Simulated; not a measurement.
# States layer by layer in Li/Pd(110)

The density of states of Li/Pd(110), projected onto the atoms of each layer (PBE-D3(BJ), 4 × 6 k-points in the plane). Symbols along the top name the layers, the dashed line is the Fermi level. The brightest or darkest 1 % of values share one colour.

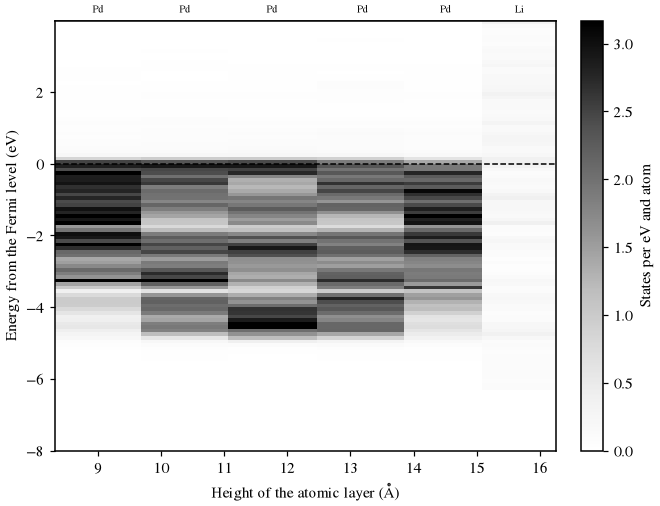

Within 1 eV of the Fermi level the Pd layer at 9.0 Å has the most states, 1.61 per eV and atom, and the Li layer at 15.7 Å the fewest, 0.23. There is one Li atom to 21.4 Å² of surface. Li sits on the upper face alone. The lower face is bare.

Values given without a source come from calculations.

Cost of the run (relaxation of atoms and DOS, PBE-D3(BJ), LiPd10, 22 atoms, k-mesh 4×6×1, cutoff 420 eV): 14 min of wall time on 4 threads of Arm Neoverse V1, shared host.
